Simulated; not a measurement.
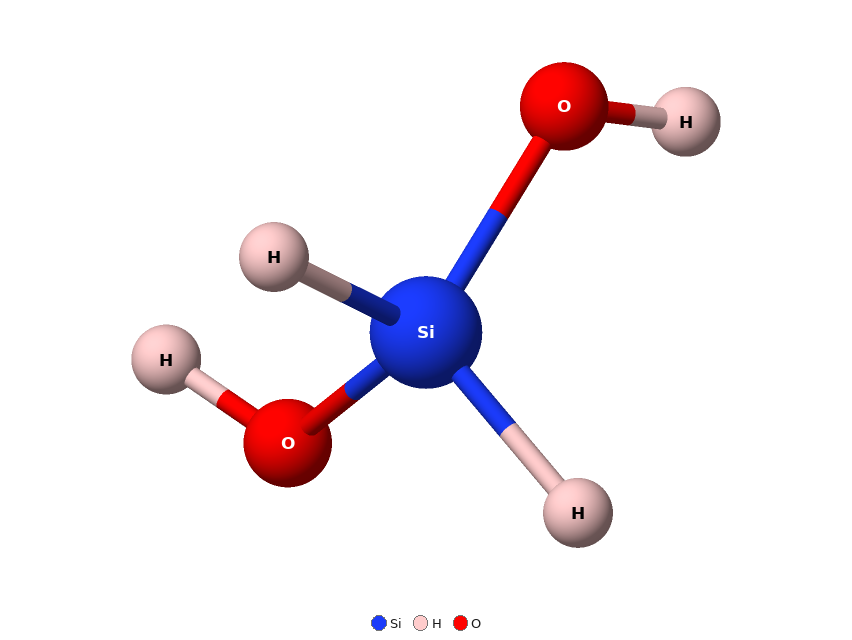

Sticks follow a distance rule. Harmonic vibrations computed with RKS PBE0-D4/def2-TZVP at a stationary point of the same level.

Question: How many imaginary frequencies does it have?

Answer: A minimum: no imaginary frequency, and the lowest mode lies at 246 cm⁻¹.

Question: List the wavenumbers.

Answer: 15 modes: 246, 283, 367, 618, 750, 823, 873, 887, 925, 967, 969, 2247, 2249, 3920, 3922 cm⁻¹.

The PBE0-D4/def2-TZVP vibrational analysis behind this (7 atoms in its input) took 50 s (wall time) on 2 threads (processor not recorded). The program was a development build.
